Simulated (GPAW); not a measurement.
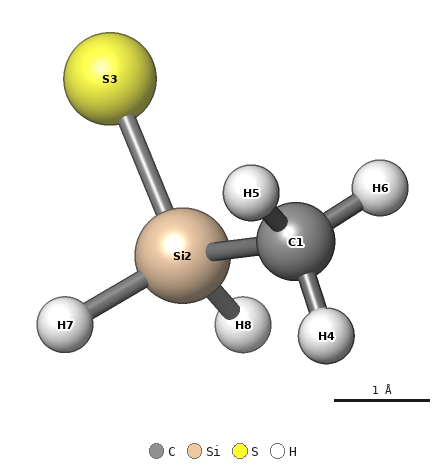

Fig. 1: The structure (ball-and-stick view, seen at a tilt; atoms are numbered from 1 in the order of the input).

# Run report: CH$_{5}$SSi, property calculation

- system: CH$_{5}$SSi, multiplicity 2
- method: PBE/real-space grid, UKS, scalar-relativistic datasets (GPAW 26.7.0)

The geometry comes from this level: PBE0-D4/def2-TZVP.

**Input (sp.py)**
```python
import numpy as np
from ase.io import read
from ase.units import Debye
from gpaw import GPAW

# Atomic positions
mol = read('gs.xyz')
mol.center(vacuum=4.5)
mol.set_initial_magnetic_moments([0.333333, 0.333333, 0.333333, 0.0, 0.0, 0.0, 0.0, 0.0])

# GPAW settings
calc = GPAW(mode='fd',
            h=0.18,
            xc='PBE',
            occupations={'name': 'fermi-dirac', 'width': 0.0, 'fixmagmom': True},
            maxiter=150,
            symmetry='off',
            txt='-')
mol.calc = calc

energy = mol.get_potential_energy()
print(f'Energy                  {energy:.5f} eV')
forces = mol.get_forces()
print('Forces (eV/Ang)')
for symbol, f in zip(mol.symbols, forces):
    print(f'{symbol:2} {f[0]:9.4f} {f[1]:9.4f} {f[2]:9.4f}')
dipole = mol.get_dipole_moment() / Debye
print(f'Dipole = {np.linalg.norm(dipole):.3f} D')
print('Moments:', mol.get_magnetic_moments().round(3))
```

**File gs.xyz**
```
8

C     -0.598700     0.798100    -0.213000
Si     0.427600    -0.729400     0.083900
S      1.890200    -0.504100     1.609200
H     -1.299400     0.628400    -1.035300
H      0.038500     1.647400    -0.466400
H     -1.175300     1.055400     0.678100
H      1.258500    -1.063000    -1.109700
H     -0.449100    -1.890100     0.397300
```

Hardware: 1 thread of Arm Neoverse V2, 24 GiB of memory available, shared host.

Command:
```bash
python3 sp.py
```

**What the program printed**
```
__  _  _
 | _ |_)|_||  |
 |__||  | ||/\| - 26.7.0

units:  Angstrom and eV
cores:  1
OpenMP: False

Versions:
  Python: 3.12.14
  ASE:    3.29.0
  Numpy:  2.5.5
  Scipy:  1.18.1
  Libxc:  7.0.0

        _gpaw.cpython-312-aarch64-linux-gnu.so

Input parameters:
  mode=FD(),
  h=0.18,
  maxiter=150,
  occupations=Occupations(name='fermi-dirac', width=0.0, fixmagmom=True),
  symmetry=Symmetry(point_group=False, time_reversal=False),
  xc=XC(name='PBE')

Diagonalizing LCAO Hamiltonian
Converting LCAO to fd mode
         .-----------------------------.
        /|                             |
       / |                             |
      /  |                             |
     /   |                             |
    /    |                             |
   /     |                             |
  /      |                             |
 *       |                             |
 |       |                             |
 |       |       H      S              |
 |       |        C H                  |
 |       |       H  Si                 |
 |       |            H                |
 |       .-----------------------------.
 |      /                             /
 |     /                             /
 |    /                             /
 |   /                             /
 |  /                             /
 | /                             /
 |/                             /
 *-----------------------------*

Atoms  # Å, Bohr magnetons
|   | symbol |        x |        y |        z |    initial magnetic moments |
|---|--------|----------|----------|----------|-----------------------------|
| 0 |      C | 5.200700 | 7.188200 | 5.396700 | ( 0.0000,  0.0000,  0.3333) |
| 1 |     Si | 6.227000 | 5.660700 | 5.693600 | ( 0.0000,  0.0000,  0.3333) |
| 2 |      S | 7.689600 | 5.886000 | 7.218900 | ( 0.0000,  0.0000,  0.3333) |
| 3 |      H | 4.500000 | 7.018500 | 4.574400 | ( 0.0000,  0.0000,  0.0000) |
| 4 |      H | 5.837900 | 8.037500 | 5.143300 | ( 0.0000,  0.0000,  0.0000) |
| 5 |      H | 4.624100 | 7.445500 | 6.287800 | ( 0.0000,  0.0000,  0.0000) |
| 6 |      H | 7.057900 | 5.327100 | 4.500000 | ( 0.0000,  0.0000,  0.0000) |
| 7 |      H | 5.350300 | 4.500000 | 6.007000 | ( 0.0000,  0.0000,  0.0000) |

Unit cell  # Å
| periodic |         x |         y |         z |   lengths |    angles |
|----------|-----------|-----------|-----------|-----------|-----------|
|       no | 12.189600 |  0.000000 |  0.000000 | 12.189600 | 90.000000 |
|       no |  0.000000 | 12.537500 |  0.000000 | 12.537500 | 90.000000 |
|       no |  0.000000 |  0.000000 | 11.718900 | 11.718900 | 90.000000 |

Number of symmetries: 1
Symmetry operations  # r_c * U_cc + t_c -> r_c
|   | kind |            matrix            |
|---|------|------------------------------|
| 0 |  E   |  1, 0, 0,  0, 1, 0,  0, 0, 1 |

BZ-sampling:
  Number of BZ points: 1
  Number of IBZ points: 1

  Monkhorst-Pack size: [1, 1, 1]
  Monkhorst-Pack shift: [0, 0, 0]

K-points  # in reciprocal-cell coordinates
|   |                                coordinates |     weight |
|---|--------------------------------------------|------------|
| 0 | (  0.00000000,   0.00000000,   0.00000000) | 1.00000000 |

Uniform wave function grid shape: (np.int64(67), np.int64(67), np.int64(63))
Spin-components: 2 (collinear spins)
Bands:           16
Projectors:      30
Spin-degeneracy: 1
Datatype:        float64

  Storage: CPU
  Wave functions: 72_398_592 bytes (72_398_592 per core)

Parallelization:
  kpt:    1
  domain: 1
  band:   1

Density:
  Valence electrons: 19.0
  Components: 2
  Grid points: [68 68 64]
  Charge: 0.0  # |e|

Potential:
  Grid points: [68 68 64]

species:
  C:
    name:    Carbon
    Z:       6.0
    valence: 4
    core:    2
    charge:  0.0  # [|e|]
    file:    C.PBE.gz
    compensation charges:
      type: gauss
      rc: 0.20  # [Å]
      lmax: 2
    cutoffs:
      filter: 1.14  # [Å]
      core: 1.14  # [Å]
    projectors
    | kind |    occ | energy [eV] | rcut [Å] |
    |------|--------|-------------|----------|
    |   2s |  2.000 |     -13.751 |    0.635 |
    |   2p |  2.000 |      -5.284 |    0.635 |
    |    s |        |      13.461 |    0.635 |
    |    p |        |      21.927 |    0.635 |
    |    d |        |       0.000 |    0.635 |

    Using partial waves for C as LCAO basis

  Si:
    name:    Silicon
    Z:       14.0
    valence: 4
    core:    10
    charge:  0.0  # [|e|]
    file:    Si.PBE.gz
    compensation charges:
      type: gauss
      rc: 0.33  # [Å]
      lmax: 2
    cutoffs:
      filter: 1.86  # [Å]
      core: 2.06  # [Å]
    projectors
    | kind |    occ | energy [eV] | rcut [Å] |
    |------|--------|-------------|----------|
    |   3s |  2.000 |     -10.812 |    1.058 |
    |   3p |  2.000 |      -4.081 |    1.058 |
    |    s |        |      16.399 |    1.058 |
    |    p |        |      23.130 |    1.058 |
    |    d |        |       0.000 |    1.058 |

    Using partial waves for Si as LCAO basis

  S:
    name:    Sulfur
    Z:       16.0
    valence: 6
    core:    10
    charge:  0.0  # [|e|]
    file:    S.PBE.gz
    compensation charges:
      type: gauss
      rc: 0.24  # [Å]
      lmax: 2
    cutoffs:
      filter: 1.77  # [Å]
      core: 1.66  # [Å]
    projectors
    | kind |    occ | energy [eV] | rcut [Å] |
    |------|--------|-------------|----------|
    |   3s |  2.000 |     -17.254 |    0.974 |
    |   3p |  4.000 |      -7.008 |    0.979 |
    |    s |        |       9.957 |    0.974 |
    |    p |        |      20.203 |    0.979 |
    |    d |        |       0.000 |    0.900 |

    Using partial waves for S as LCAO basis

  H:
    name:    Hydrogen
    Z:       1.0
    valence: 1
    core:    0
    charge:  0.0  # [|e|]
    file:    H.PBE.gz
    compensation charges:
      type: gauss
      rc: 0.15  # [Å]
      lmax: 2
    cutoffs:
      filter: 0.85  # [Å]
      core: 0.53  # [Å]
    projectors
    | kind |    occ | energy [eV] | rcut [Å] |
    |------|--------|-------------|----------|
    |   1s |  1.000 |      -6.494 |    0.476 |
    |    s |        |      20.717 |    0.476 |
    |    p |        |       0.000 |    0.476 |

    Using partial waves for H as LCAO basis

Reference energy: -19834.043074  # eV

eigensolver:
  PPCG
  Converge bands: occupied
  niter=2

density mixing:
  MSR1-Mixer
  Pratt-step length: 0.05
  Maximum mixing coefficient: 0.75
  Old densities: 10
  SVD Regularization: 0.005
  Good broyden scale: 1.0
  Trust region scale: 1.0
  Backstep threshold: 4.0
  History deletion threshold: 6.0
  Fourier metric: weight=20.0, sigma=0.015

occupation numbers:
  Fixed magnetic moment: 1.000
  # Zero width

FastPoissonSolver using
    Stencil: 6*3+1=19 point O(h^6) finite-difference Laplacian
    FFT axes: []
    FST axes: [np.int64(2), np.int64(0), np.int64(1)]

xc functional:
  name: PBE with 2 nearest neighbor stencil
interpolation: tri-quintic # 5. degree polynomial

Initialization done in: 2.361 s

convergence criteria:
- Maximum [total energy] change in last 3 cyles: 0.0005 eV / valence electron
- Maximum integral of absolute [dens]ity change: 0.0001 electrons / valence electron
- Maximum integral of absolute [eigenst]ate change: 4e-08 eV^2 / valence electron
maximum number of iterations: 150

SCF iterations
|iter     |     time |      energy | eigst |  dens |  magmom |
|---------|----------|-------------|-------|-------|---------|
|iter:   1| 00:00:04 |  -38.694669 | +1.14 |       |  +0.9959|
|iter:   2| 00:00:06 |  -38.121477 | -0.03 | -0.50 |  +0.9961|
|iter:   3| 00:00:09 |  -35.523376 | +0.54 | -0.53 |  +0.9989|
|iter:   4| 00:00:11 |  -35.484053 | -0.08 | -1.12 |  +0.9995|
|iter:   5| 00:00:14 |  -35.493261 | -1.11 | -1.44 |  +0.9998|
|iter:   6| 00:00:16 |  -35.497125 | -1.79 | -1.89 |  +0.9999|
|iter:   7| 00:00:19 |  -35.498216c| -2.57 | -2.22 |  +1.0000|
|iter:   8| 00:00:21 |  -35.498536c| -2.97 | -2.56 |  +1.0000|
|iter:   9| 00:00:24 |  -35.498576c| -3.72 | -3.07 |  +1.0000|
|iter:  10| 00:00:26 |  -35.498596c| -3.96 | -3.25 |  +1.0000|
|iter:  11| 00:00:29 |  -35.498611c| -4.00 | -3.41 |  +1.0000|
|iter:  12| 00:00:31 |  -35.498621c| -4.14 | -3.49 |  +1.0000|
|iter:  13| 00:00:34 |  -35.498626c| -4.13 | -3.65 |  +1.0000|
|iter:  14| 00:00:37 |  -35.498628c| -4.69 | -3.71 |  +1.0000|
|iter:  15| 00:00:39 |  -35.498628c| -5.36 | -4.09c|  +1.0000|
|iter:  16| 00:00:42 |  -35.498628c| -6.28 | -4.47c|  +1.0000|
|iter:  17| 00:00:44 |  -35.498628c| -6.23 | -4.56c|  +1.0000|
|iter:  18| 00:00:47 |  -35.498628c| -6.45 | -4.86c|  +1.0000|
|iter:  19| 00:00:49 |  -35.498628c| -7.54c| -5.32c|  +1.0000|

Converged in 19 steps
SCF loop duration: 46.699 s (2.458 s/step)
Energy contributions relative to reference atoms: (reference = -19834.043074)

Energy contributions:
  Kinetic:          38.698074
  Coulomb:         -41.863564
  Zero:              0.217673
  External:          0.000000
  Xc:              -32.550811
  Entropy:           0.000000
  Spinorbit:         0.000000
  ----------------------------
  Free energy:     -35.498628
  Extrapolated:    -35.498628

dipole moment: (-0.285615, 0.119211, -0.224175)  # |e|*Ang

Total magnetic moment: (0.000000, 0.000000, 0.999999)

Local magnetic moments
|        x |        y |         z |
|----------|----------|-----------|
| 0.000000 | 0.000000 |  0.001661 |  # C    0
| 0.000000 | 0.000000 | -0.002033 |  # Si   1
| 0.000000 | 0.000000 |  0.451141 |  # S    2
| 0.000000 | 0.000000 | -0.000034 |  # H    3
| 0.000000 | 0.000000 | -0.000148 |  # H    4
| 0.000000 | 0.000000 | -0.000100 |  # H    5
| 0.000000 | 0.000000 |  0.023392 |  # H    6
| 0.000000 | 0.000000 |  0.008161 |  # H    7

Fermi levels: -6.282, -5.582
Eigenvalues  # (at kpt = [0.000, 0.000, 0.000])
| band index |      eig [eV] | occ [0-1] |      eig [eV] | occ [0-1] |
|------------|---------------|-----------|---------------|-----------|
|          0 |       -18.074 |     1.000 |       -17.781 |     1.000 |
|          1 |       -17.323 |     1.000 |       -16.821 |     1.000 |
|          2 |       -12.605 |     1.000 |       -12.442 |     1.000 |
|          3 |       -10.371 |     1.000 |       -10.342 |     1.000 |
|          4 |       -10.269 |     1.000 |       -10.251 |     1.000 |
|          5 |        -8.857 |     1.000 |        -8.563 |     1.000 |
|          6 |        -8.425 |     1.000 |        -8.378 |     1.000 |
|          7 |        -8.146 |     1.000 |        -7.891 |     1.000 |
|          8 |        -7.196 |     1.000 |        -5.997 |     1.000 |
|          9 |        -6.282 |     1.000 |        -5.582 |     0.000 |
|         10 |        -0.587 |     0.000 |        -0.531 |     0.000 |
|         11 |        -0.503 |     0.000 |        -0.393 |     0.000 |
|         12 |        -0.009 |     0.000 |         0.050 |     0.000 |
|         13 |         0.413 |     0.000 |         0.476 |     0.000 |
|         14 |         0.428 |     0.000 |         0.513 |     0.000 |
|         15 |         0.670 |     0.000 |         0.730 |     0.000 |

Gap: 0.913 eV
Transition (v -> c):
  (s=0, k=0, n=8, [0.00, 0.00, 0.00]) -> (s=0, k=0, n=9, [0.00, 0.00, 0.00])
No difference between direct/indirect transitions
vacuum-level: 0.000  # V
Energy                  -35.49863 eV

Forces  # eV/Ang
|        x |        y |        z |
|----------|----------|----------|
| -0.02563 |  0.00557 | -0.05571 |  # C    0
|  0.01059 |  0.05957 |  0.16540 |  # Si   1
|  0.10680 |  0.01556 |  0.09821 |  # S    2
| -0.13484 | -0.00911 | -0.16139 |  # H    3
|  0.11765 |  0.17370 | -0.04660 |  # H    4
| -0.10442 |  0.04134 |  0.17193 |  # H    5
|  0.12635 | -0.06970 | -0.16707 |  # H    6
| -0.10269 | -0.18692 |  0.01334 |  # H    7

Force computation time: 0.112  # s
Forces (eV/Ang)
C    -0.0256    0.0056   -0.0557
Si    0.0106    0.0596    0.1654
S     0.1068    0.0156    0.0982
H    -0.1348   -0.0091   -0.1614
H     0.1177    0.1737   -0.0466
H    -0.1044    0.0413    0.1719
H     0.1264   -0.0697   -0.1671
H    -0.1027   -0.1869    0.0133
Dipole = 1.836 D
Moments: [ 0.002 -0.002  0.451 -0.    -0.    -0.     0.023  0.008]
```

**Results in brief**

- outcome: converged
- energy relative to the program's reference atoms: −35.4986 eV
- largest force: 0.221 eV/Å
- dipole moment: 1.84 D
- wall time: 50 s
- peak memory: 1 GiB
